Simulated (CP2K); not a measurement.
# TPSS-D2/TZVP-MOLOPT-PBE-GTH (core potential, ngrids 4) run of GaHClOF (SMILES [OH][Ga]([F])[Cl])

Aim: the energy difference between two shapes of GaHClOF at TPSS-D2/TZVP-MOLOPT-PBE-GTH (core potential, ngrids 4), from 2 runs. 

Program for the calculation: CP2K 2026.2.

4 further runs of the same task are left out: 3 that didn't finish, 1 set aside as unsound or not needed.

### 1 The system as given

The species is GaHClOF (5 atoms), meant as a singlet with charge 0. As SMILES, `[OH][Ga]([F])[Cl]`. The coordinates come from a PBE0-D4/def2-TZVP relaxation. This is one conformer, not always the lowest.

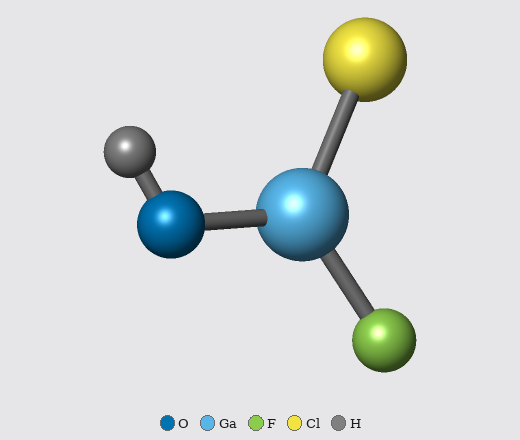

Viewed from a chosen angle; oxygen blue, gallium blue, fluorine green, chlorine yellow, hydrogen grey.

### 2 A single-point energy at TPSS-D2/TZVP-MOLOPT-PBE-GTH (core potential, ngrids 4)

File molecule.xyz:

```xyz
5

O     -0.411400    -1.212900     0.567400
Ga     0.024700     0.194000    -0.397200
F     -0.341800     0.143700    -2.089800
Cl     0.960300     1.923100     0.382300
H     -0.182000    -1.121400     1.495800
```

File job.inp:

```
&GLOBAL
 PROJECT job
 RUN_TYPE ENERGY
 PRINT_LEVEL MEDIUM
&END
&FORCE_EVAL
 METHOD QS
 &DFT
  BASIS_SET_FILE_NAME BASIS_MOLOPT_UZH
  POTENTIAL_FILE_NAME POTENTIAL_UZH
  CHARGE 0
  MULTIPLICITY 1
  &QS
   METHOD GAPW
   EPS_DEFAULT 1.0E-10
  &END
  &MGRID
   CUTOFF 250
   REL_CUTOFF 60
   NGRIDS 4
  &END
  &POISSON
   PERIODIC NONE
   POISSON_SOLVER MULTIPOLE
  &END
  &SCF
   SCF_GUESS ATOMIC
   EPS_SCF 1.0E-06
   MAX_SCF 40
   &OT ON
    MINIMIZER DIIS
    PRECONDITIONER FULL_ALL
   &END
   &OUTER_SCF
    EPS_SCF 1.0E-06
    MAX_SCF 10
   &END
  &END
  &XC
   &XC_FUNCTIONAL TPSS
   &END
   &VDW_POTENTIAL
    POTENTIAL_TYPE PAIR_POTENTIAL
    &PAIR_POTENTIAL
     TYPE DFTD2
     REFERENCE_FUNCTIONAL TPSS
     R_CUTOFF 15
    &END
   &END
  &END
  &PRINT
   &MOMENTS
    PERIODIC F
    REFERENCE COM
    MAX_MOMENT 1
   &END
   &MO_CUBES
    NLUMO 3
    NHOMO -1
    WRITE_CUBE F
   &END
   &HIRSHFELD OFF
   &END
  &END
 &END
 &SUBSYS
  &CELL
   ABC [angstrom] 8.4 10.1 10.6
   PERIODIC NONE
  &END
  &TOPOLOGY
   COORD_FILE_NAME molecule.xyz
   COORD_FILE_FORMAT XYZ
   &CENTER_COORDINATES
   &END
  &END
  &KIND O
   BASIS_SET TZVP-MOLOPT-PBE-GTH-q6
   POTENTIAL GTH-PBE-q6
  &END
  &KIND Ga
   BASIS_SET TZVP-MOLOPT-PBE-GTH-q13
   POTENTIAL GTH-PBE-q13
  &END
  &KIND F
   BASIS_SET TZVP-MOLOPT-PBE-GTH-q7
   POTENTIAL GTH-PBE-q7
  &END
  &KIND Cl
   BASIS_SET TZVP-MOLOPT-PBE-GTH-q7
   POTENTIAL GTH-PBE-q7
  &END
  &KIND H
   BASIS_SET TZVP-MOLOPT-PBE-GTH-q1
   POTENTIAL GTH-PBE-q1
  &END
 &END
&END
```

The run is started by

```console
$ OMP_NUM_THREADS=1 cp2k.psmp -i job.inp > job.out 2>&1
```

Standard output:

```text
CP2K| version string:                                       CP2K version 2026.2
 CP2K| Input file name                                                   job.inp

 GLOBAL| Basis set file name                                    BASIS_MOLOPT_UZH
 GLOBAL| Potential file name                                       POTENTIAL_UZH
 GLOBAL| Coordinate file name                                       molecule.xyz
 GLOBAL| Method name                                                        CP2K
 GLOBAL| Project name                                                        job
 GLOBAL| Run type                                                         ENERGY
 GLOBAL| FFT library                                                       FFTW3
 GLOBAL| Diagonalization library                                       ScaLAPACK
 GLOBAL| Global print level                                               MEDIUM
 GLOBAL| Total number of message passing processes                             1
 GLOBAL| Number of threads for this process                                    1
 GLOBAL| CPU model name                                                  UNKNOWN

 CELL| Volume [angstrom^3]:                                           899.304000
 CELL| Vector a [angstrom]:       8.400     0.000     0.000   |a| =     8.400000
 CELL| Vector b [angstrom]:       0.000    10.100     0.000   |b| =    10.100000
 CELL| Vector c [angstrom]:       0.000     0.000    10.600   |c| =    10.600000
 CELL| Angle (b,c), alpha [degree]:                                    90.000000
 CELL| Angle (a,c), beta  [degree]:                                    90.000000
 CELL| Angle (a,b), gamma [degree]:                                    90.000000
 CELL| Numerically orthorhombic:                                             YES
 CELL| Periodicity                                                          NONE

 GENERATE|  Preliminary Number of Bonds generated:                             0
 GENERATE|  Achieved consistency in connectivity generation.

 PW_GRID| Information for grid number                                          1
 PW_GRID| Cutoff [a.u.]                                                     28.3
 PW_GRID| spherical cutoff:                                                   NO
 PW_GRID|   Bounds   1              0      49                Points:          50
 PW_GRID|   Bounds   2              0      49                Points:          50
 PW_GRID|   Bounds   3              0      49                Points:          50
 PW_GRID| Volume element (a.u.^3)  0.4855E-01     Volume (a.u.^3)      6068.8043
 PW_GRID| Grid span                                                    HALFSPACE

 DFT| Spin restricted Kohn-Sham (RKS) calculation                            RKS
 DFT| Multiplicity                                                             1
 DFT| Number of spin states                                                    1
 DFT| Charge                                                                   0
 DFT| Self-interaction correction (SIC)                                       NO
 DFT| Cutoffs: density                                              1.000000E-10
 DFT|          gradient                                             1.000000E-10
 DFT|          tau                                                  1.000000E-10
 DFT|          cutoff_smoothing_range                               0.000000E+00
 DFT| XC density smoothing                                                  NONE
 DFT| XC derivatives                                                          PW

 FUNCTIONAL| TPSS:

 vdW POTENTIAL|                                                   Pair Potential
 vdW POTENTIAL|                   DFT-D2
 vdW POTENTIAL|                   Cutoff Radius [Bohr]:                    28.35
 vdW POTENTIAL|                   Scaling Factor:                         1.0000
 vdW POTENTIAL|                   Exp Prefactor for Damping:                20.0
 vdW PARAMETER|  Atom=O    C6[J*nm^6*mol^-1]=  0.7000         r(vdW)[A]=  1.3420
 vdW PARAMETER|  Atom=Ga   C6[J*nm^6*mol^-1]= 16.9900         r(vdW)[A]=  1.6500
 vdW PARAMETER|  Atom=F    C6[J*nm^6*mol^-1]=  0.7500         r(vdW)[A]=  1.2870
 vdW PARAMETER|  Atom=Cl   C6[J*nm^6*mol^-1]=  5.0700         r(vdW)[A]=  1.6390
 vdW PARAMETER|  Atom=H    C6[J*nm^6*mol^-1]=  0.1400         r(vdW)[A]=  1.0010

 QS| Method:                                                                GAPW
 QS| Density plane wave grid type                        NON-SPHERICAL FULLSPACE
 QS| Number of grid levels:                                                    4
 QS| Density cutoff [a.u.]:                                                125.0
 QS| Multi grid cutoff [a.u.]: 1) grid level                               125.0
 QS|                           2) grid level                                41.7
 QS|                           3) grid level                                13.9
 QS|                           4) grid level                                 4.6
 QS| Grid level progression factor:                                          3.0
 QS| Relative density cutoff [a.u.]:                                        30.0
 QS| Interaction thresholds: eps_pgf_orb:                                1.0E-05
 QS|                         eps_filter_matrix:                          0.0E+00
 QS|                         eps_core_charge:                            1.0E-12
 QS|                         eps_rho_gspace:                             1.0E-10
 QS|                         eps_rho_rspace:                             1.0E-10
 QS|                         eps_gvg_rspace:                             1.0E-05
 QS|                         eps_ppl:                                    1.0E-02
[... 256 lines left out ...]
  Step     Update method      Time    Convergence         Total energy    Change
[... 1 line left out ...]
  Decoupling Energy:                                               0.0030014998
[... 1 line left out ...]
  Decoupling Energy:                                               0.0019673104
[... 1 line left out ...]
  Decoupling Energy:                                               0.0002154784
[... 1 line left out ...]
  Decoupling Energy:                                               0.0002089345
[... 1 line left out ...]
  Decoupling Energy:                                               0.0001006167
[... 1 line left out ...]
  Decoupling Energy:                                               0.0000618280
[... 1 line left out ...]
  Decoupling Energy:                                               0.0002010605
[... 1 line left out ...]
  Decoupling Energy:                                               0.0002147147
[... 1 line left out ...]
  Decoupling Energy:                                               0.0002088929
[... 1 line left out ...]
  Decoupling Energy:                                               0.0002055722
[... 1 line left out ...]
  Decoupling Energy:                                               0.0002220938
[... 1 line left out ...]
  Decoupling Energy:                                               0.0002264505
[... 1 line left out ...]
  Decoupling Energy:                                               0.0002264787
[... 1 line left out ...]
  Decoupling Energy:                                               0.0002262159
[... 1 line left out ...]
  Decoupling Energy:                                               0.0002284333
[... 1 line left out ...]
  Decoupling Energy:                                               0.0002271427
[... 1 line left out ...]
  Decoupling Energy:                                               0.0002273441
[... 1 line left out ...]
  Decoupling Energy:                                               0.0002272992
[... 1 line left out ...]
  Decoupling Energy:                                               0.0002272960
[... 1 line left out ...]
  Decoupling Energy:                                               0.0002274487
[... 1 line left out ...]
  Decoupling Energy:                                               0.0002273221
[... 1 line left out ...]
  Decoupling Energy:                                               0.0002273059
    22 OT DIIS     0.15E+00    1.0     0.00001021      -130.3438224749 -2.63E-08
  Decoupling Energy:                                               0.0002273678
    23 OT DIIS     0.15E+00    1.0     0.00000688      -130.3438224874 -1.25E-08
  Decoupling Energy:                                               0.0002273113
    24 OT DIIS     0.15E+00    1.0     0.00000632      -130.3438224906 -3.19E-09
  Decoupling Energy:                                               0.0002273238
    25 OT DIIS     0.15E+00    1.0     0.00000466      -130.3438224931 -2.52E-09
  Decoupling Energy:                                               0.0002273268
    26 OT DIIS     0.15E+00    1.0     0.00000266      -130.3438224945 -1.43E-09
  Decoupling Energy:                                               0.0002273200
    27 OT DIIS     0.15E+00    1.0     0.00000215      -130.3438224952 -6.51E-10
  Decoupling Energy:                                               0.0002273289
    28 OT DIIS     0.15E+00    1.0     0.00000150      -130.3438224955 -2.96E-10
  Decoupling Energy:                                               0.0002273186
    29 OT DIIS     0.15E+00    1.0     0.00000104      -130.3438224957 -1.60E-10
  Decoupling Energy:                                               0.0002273202
    30 OT DIIS     0.15E+00    0.9     0.00000073      -130.3438224958 -1.06E-10

  *** SCF run converged in    30 steps ***

  Electronic density on regular grids:        -28.9879325809        5.0120674191
  Core density on regular grids:                6.9999999994      -27.0000000006
  Hard and soft densities (Lebedev):          -78.5036744706      -73.4916070353
  Total Rho_soft + Rho1_hard - Rho1_soft      -34.0000000162
  Total charge density (r-space):             -27.0000000168
  Total Rho_soft + Rho0_soft (g-space):        -0.0000000933

  Overlap energy of the core charge distribution:               0.00000009516203
  Self energy of the core charge distribution:               -238.29680747912280
  Core Hamiltonian energy:                                     67.51519191893205
  Hartree energy:                                             109.10314174958235
  Exchange-correlation energy:                                -15.15391144781011
  Dispersion energy:                                           -0.00188450143616

  GAPW| Exc from hard and soft atomic rho1:                    -6.34960702759976
  GAPW| local Eh = 1 center integrals:                        -47.15994580346479

  Total energy:                                              -130.34382249575719

  outer SCF iter =    1 RMS gradient =   0.73E-06 energy =       -130.3438224958
  outer SCF loop converged in   1 iterations or   30 steps

 !-----------------------------------------------------------------------------!
                     Mulliken Population Analysis

 #  Atom  Element  Kind  Atomic population                           Net charge
       1     O        1          6.512068                             -0.512068
       2     Ga       2         12.069843                              0.930157
       3     F        3          7.387936                             -0.387936
       4     Cl       4          7.302362                             -0.302362
       5     H        5          0.727791                              0.272209
 # Total charge                             34.000000                  0.000000

 !-----------------------------------------------------------------------------!

 ELECTRIC/MAGNETIC MOMENTS
  Reference Point [Bohr]              7.71949100      9.72738085      9.99779399
  Charges
    Electronic=    -34.00000000    Core=    34.00000000    Total=     0.00000000
  Dipoles are based on the traditional operator.
  Dipole moment [Debye]
    X=  0.4083694E+00 Y= -0.7979224E-01 Z=  0.2222262E+01  Total=      2.2608809

  Eigenvalues of the occupied subspace spin            1
 ---------------------------------------------
      -1.08245059     -0.95423865     -0.79854460     -0.75349272
      -0.75278923     -0.74920265     -0.74907438     -0.73422823
      -0.49177682     -0.42523080     -0.38067794     -0.35903910
      -0.35351749     -0.32375470     -0.31673186     -0.30244792
      -0.30002829
 Fermi Energy [eV] :   -8.164185

  Using OT eigensolver for additional unoccupied orbitals spin            1
  Lowest Eigenvalues of the unoccupied subspace spin            1
 -----------------------------------------------------
 WARNING : did not converge in ot_eigensolver
 number of iterations          299  exceeded maximum
 current gradient / target gradient   5.2043114574532089E-005  /    1.0000000000000001E-005
      -0.09736210     -0.05095645      0.01509826

 HOMO - LUMO gap [eV] :    5.514827

 ENERGY| Total FORCE_EVAL ( QS ) energy [hartree]           -130.343822495757195

 MEMORY| Estimated peak process memory [MiB]                                 513

 -------------------------------------------------------------------------------
 ----                             MULTIGRID INFO                            ----
 -------------------------------------------------------------------------------
 count for grid        1:          94477          cutoff [a.u.]          125.00
 count for grid        2:          22505          cutoff [a.u.]           41.67
 count for grid        3:          10199          cutoff [a.u.]           13.89
 count for grid        4:            501          cutoff [a.u.]            4.63
 total gridlevel count  :         127682

 -------------------------------------------------------------------------------
 -                                                                             -
 -                                T I M I N G                                  -
 -                                                                             -
 -------------------------------------------------------------------------------
 SUBROUTINE                       CALLS  ASD         SELF TIME        TOTAL TIME
                                MAXIMUM       AVERAGE  MAXIMUM  AVERAGE  MAXIMUM
 CP2K                                 1  1.0    0.012    0.012   31.513   31.513
 qs_energies                          1  2.0    0.000    0.000   31.228   31.228
 scf_env_do_scf                       1  3.0    0.000    0.000   29.624   29.624
 scf_env_do_scf_inner_loop           30  4.0    0.003    0.003   28.737   28.737
 qs_ks_update_qs_env                 31  5.0    0.000    0.000   23.752   23.752
 rebuild_ks_matrix                   30  6.0    0.000    0.000   23.750   23.750
 qs_ks_build_kohn_sham_matrix        30  7.0    0.006    0.006   23.750   23.750
 fft_wrap_pw1pw2                    821 10.0    0.015    0.015   14.041   14.041
 fft_wrap_pw1pw2_130                455 11.4    0.087    0.087   13.418   13.418
 qs_vxc_create                       30  8.0    0.001    0.001   13.315   13.315
 xc_vxc_pw_create                    30  9.0    0.138    0.138   13.315   13.315
 xc_rho_set_and_dset_create          30 10.0    0.094    0.094    8.852    8.852
 fft3d_s                            822 12.0    7.308    7.308    7.319    7.319
 xc_functional_eval                 270 10.1    0.002    0.002    6.759    6.759
 tpss_lda_eval                      270 11.1    6.757    6.757    6.757    6.757
 -------------------------------------------------------------------------------

 -------------------------------------------------------------------------------
```

It took 32 s on 1 thread of Arm Neoverse V1, shared host; peak memory 0.5 GiB.

[end of part 1 of 2]
